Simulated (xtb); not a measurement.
**GFN1-xTB run of CH4O3S (methanesulfonic acid)**

What is the vertical singlet–triplet gap of CH4O3S (methanesulfonic acid) at GFN1-xTB? 

The calculation is run with xtb 6.7.1.

3 further runs of the same task are left out: 3 set aside as unsound or not needed.

**1. The system as given**

The species is CH4O3S (9 atoms), meant as a singlet with charge 0. SMILES: `CS(=O)(=O)O`. The coordinates come from a PBE0-D4/def2-TZVP relaxation. This is one conformer, not always the lowest.

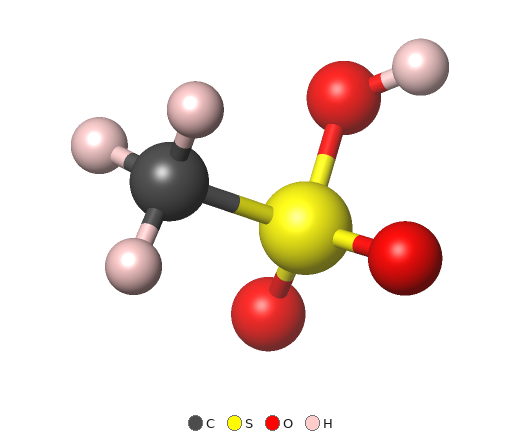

The structure, seen from a chosen angle (carbon dark grey, sulfur yellow, oxygen red, hydrogen pink).

**2. Energy and forces at GFN1-xTB**

File .CHRG:

```
0
```

File .UHF:

```
0
```

File geom.xyz:

```xyz
9

C     -0.79020    -0.32860    -0.69990
S      0.73440     0.09850     0.06880
O      1.31240    -1.06860     0.65980
O      1.47310     0.92380    -0.82200
O      0.22950     1.02960     1.26330
H     -1.28920     0.58630    -1.01420
H     -0.54140    -0.94180    -1.56570
H     -1.40120    -0.89210     0.00290
H      0.36110     0.54670     2.08980
```

Command:

```bash
$ xtb geom.xyz --gfn1 --json --grad | tee out.txt
```

Standard output:

```text
* xtb version 6.7.1
[...]
[WARNING] Please study the warnings concerning your input carefully
-1- prog_main_parseArguments: The use of '--gfn1' is discouraged, please use '--gfn 1' next time
########################################################################
[...]
          :  # basis functions                  34          :
[...]
          :  # electrons                        32          :
[...]
          :  Hamiltonian                  GFN1-xTB          :
[...]
          :  net charge                          0          :
          :  unpaired electrons                  0          :
[...]
   *** convergence criteria satisfied after 12 iterations ***
[...]
         ::                     SUMMARY                     ::
         :::::::::::::::::::::::::::::::::::::::::::::::::::::
         :: total energy             -21.972770562931 Eh    ::
         :: gradient norm              0.016934650076 Eh/a0 ::
         :: HOMO-LUMO gap              8.206517895809 eV    ::
         ::.................................................::
         :: SCC energy               -22.116902576023 Eh    ::
         :: -> electrostatic           0.091676893344 Eh    ::
         :: repulsion energy           0.146972102100 Eh    ::
         :: dispersion energy         -0.002840089008 Eh    ::
         :: halogen bond corr.         0.000000000000 Eh    ::
         :: add. restraining           0.000000000000 Eh    ::
         :: total charge              -0.000000000000 e     ::
         :::::::::::::::::::::::::::::::::::::::::::::::::::::
[...]
        16        2.0000           -0.5158759             -14.0377 (HOMO)
        17                         -0.2142919              -5.8312 (LUMO)
[...]
     #   Z sym  total        # sym  WBO       # sym  WBO       # sym  WBO
 ---------------------------------------------------------------------------
     1   6 C    3.956 --     8 H    0.981     6 H    0.977     7 H    0.973
                             2 S    0.767     4 O    0.102
     2  16 S    5.333 --     4 O    1.768     3 O    1.719     5 O    1.056
                             1 C    0.767
     3   8 O    2.075 --     2 S    1.719     4 O    0.138
     4   8 O    2.111 --     2 S    1.768     3 O    0.138     1 C    0.102
     5   8 O    2.127 --     2 S    1.056     9 H    0.828
     6   1 H    0.997 --     1 C    0.977
     7   1 H    0.996 --     1 C    0.973
     8   1 H    0.999 --     1 C    0.981
     9   1 H    0.858 --     5 O    0.828
 ---------------------------------------------------------------------------
[...]
          | TOTAL ENERGY              -21.972770562931 Eh   |
          | GRADIENT NORM               0.016934650076 Eh/α |
          | HOMO-LUMO GAP               8.206517895809 eV   |
           -------------------------------------------------
[...]
```

Standard error:

```text
normal termination of xtb
```

Run time: 0.021 s. Hardware: 1 thread of AMD EPYC 9R45 (Zen 5), shared host.

**3. The triplet: the energy at GFN1-xTB**

File xcontrol:

```
$chrg 0
$spin 2
$scc
   broydamp=1.0
$end
```

File input.sdf:

```

     RDKit          3D

  9  8  0  0  0  0  0  0  0  0999 V2000
   -0.7902   -0.3286   -0.6999 C   0  0  0  0  0  0  0  0  0  0  0  0
    0.7344    0.0985    0.0688 S   0  0  0  0  0  6  0  0  0  0  0  0
    1.3124   -1.0686    0.6598 O   0  0  0  0  0  0  0  0  0  0  0  0
    1.4731    0.9238   -0.8220 O   0  0  0  0  0  0  0  0  0  0  0  0
    0.2295    1.0296    1.2633 O   0  0  0  0  0  0  0  0  0  0  0  0
   -1.2892    0.5863   -1.0142 H   0  0  0  0  0  0  0  0  0  0  0  0
   -0.5414   -0.9418   -1.5657 H   0  0  0  0  0  0  0  0  0  0  0  0
   -1.4012   -0.8921    0.0029 H   0  0  0  0  0  0  0  0  0  0  0  0
    0.3611    0.5467    2.0898 H   0  0  0  0  0  0  0  0  0  0  0  0
  2  1  1  0
  3  2  2  0
  4  2  2  0
  5  2  1  0
  6  1  1  0
  7  1  1  0
  8  1  1  0
  9  5  1  0
M  END
$$$$
```

Command:

```bash
$ xtb input.sdf --norestart --wbo --sp --gfn1 --input xcontrol > xtb.out 2> xtb.err
```

Standard output, cut to the lines that bear on the results:

```text
* xtb version 6.7.1
[...]
[WARNING] Please study the warnings concerning your input carefully
-1- prog_main_parseArguments: The use of '--gfn1' is discouraged, please use '--gfn 1' next time
########################################################################
[...]
          :  # basis functions                  34          :
[...]
          :  # electrons                        32          :
[...]
          :  Hamiltonian                  GFN1-xTB          :
[...]
          :  net charge                          0          :
          :  unpaired electrons                  2          :
[...]
   *** convergence criteria satisfied after 21 iterations ***
[...]
         ::                     SUMMARY                     ::
         :::::::::::::::::::::::::::::::::::::::::::::::::::::
         :: total energy             -21.668827921958 Eh    ::
         :: gradient norm              0.265244450011 Eh/a0 ::
         :: HOMO-LUMO gap              0.555859066129 eV    ::
         ::.................................................::
         :: SCC energy               -21.812959935050 Eh    ::
         :: -> electrostatic           0.080943143721 Eh    ::
         :: repulsion energy           0.146972102100 Eh    ::
         :: dispersion energy         -0.002840089008 Eh    ::
         :: halogen bond corr.         0.000000000000 Eh    ::
         :: add. restraining           0.000000000000 Eh    ::
         :: total charge               0.000000000077 e     ::
         :::::::::::::::::::::::::::::::::::::::::::::::::::::
[...]
        17        1.0000           -0.2143530              -5.8328 (HOMO)
        18        0.0000           -0.1939256              -5.2770 (LUMO)
[...]
          | TOTAL ENERGY              -21.668827921958 Eh   |
          | GRADIENT NORM               0.265244450011 Eh/α |
          | HOMO-LUMO GAP               0.555859066129 eV   |
           -------------------------------------------------
[...]
```

Standard error:

```text
normal termination of xtb
```

Wall time 0.034 s (1 thread of AMD EPYC 9R45 (Zen 5), shared host).

**4. Results**

Level: GFN1-xTB.

| quantity | value |
| --- | --- |
| singlet: total energy | -21.97277 Eh |
| singlet: dipole moment | 4.54 D |
| singlet: HOMO energy | -14.04 eV |
| singlet: LUMO energy | -5.83 eV |
| singlet: HOMO–LUMO gap | 8.21 eV |
| singlet: dispersion energy | -7.46 kJ/mol |
| singlet: largest force on an atom | 0.531 eV/Å |
| triplet: total energy | -21.66883 Eh |
| triplet: dipole moment | 4.43 D |
| triplet: HOMO energy (partly filled) | -5.83 eV |
| triplet: LUMO energy | -5.28 eV |
| triplet: dispersion energy | -7.46 kJ/mol |
| vertical energy of the triplet above the singlet | 8.271 eV |

In words: The method runs without spin polarisation, so open shells lack the exchange term that lowers high spin: such gaps come out too high and can have the wrong sign. The largest force (singlet) is 0.53 eV/Å: the shape isn't a stationary point for this species at this level. At this shape the triplet lies 8.27 eV (191 kcal/mol) above the singlet.
